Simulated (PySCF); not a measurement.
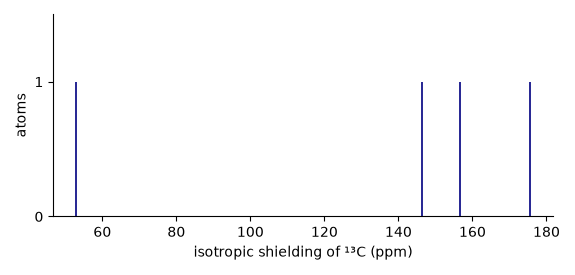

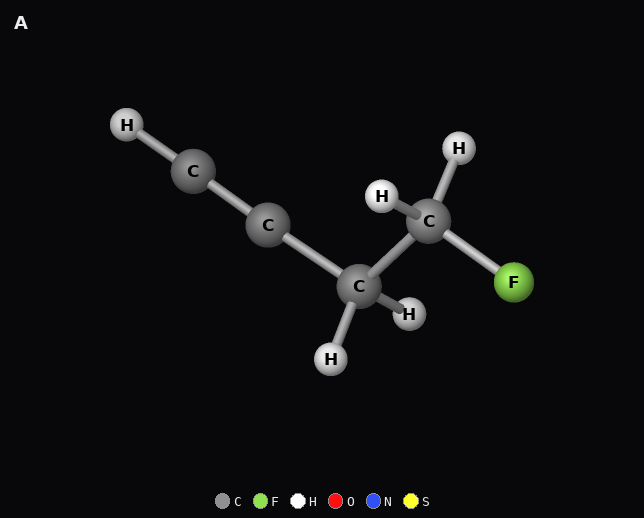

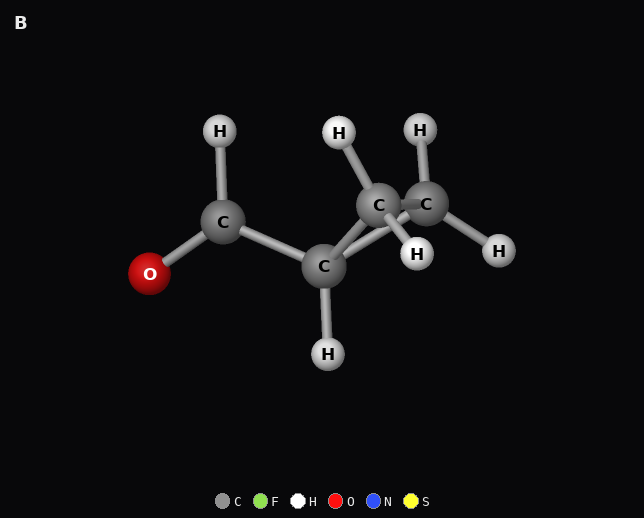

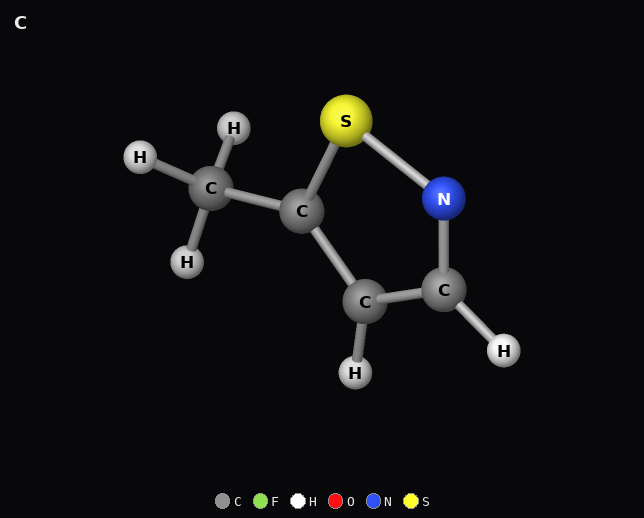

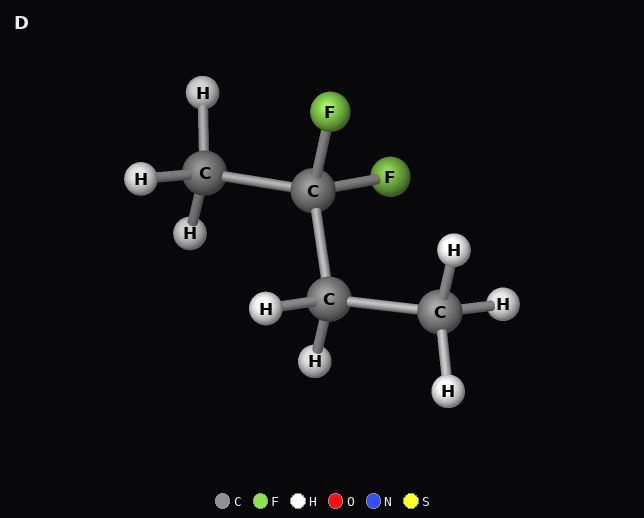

The sticks are computed shieldings of one of the molecules, for one fixed geometry (PBE0-D3(BJ)/def2-SVP) with near-equal lines merged to their mean. Low shielding means a high chemical shift. Method: GIAO KT2/pcSseg-2 NMR shielding, non-relativistic, gas phase (PySCF 2.14.0).

Question: Which molecule gives this pattern?

Answer: D, `CCC(C)(F)F`. Its 4 C atoms give lines at 52.9, 146.5, 156.6, 175.6 ppm.

Run times: 4 timed runs behind this (KT2/pcSseg-2 NMR shielding; inputs of 10 to 14 atoms) took 32 to 64 s of wall time each, on one thread (processor not recorded).
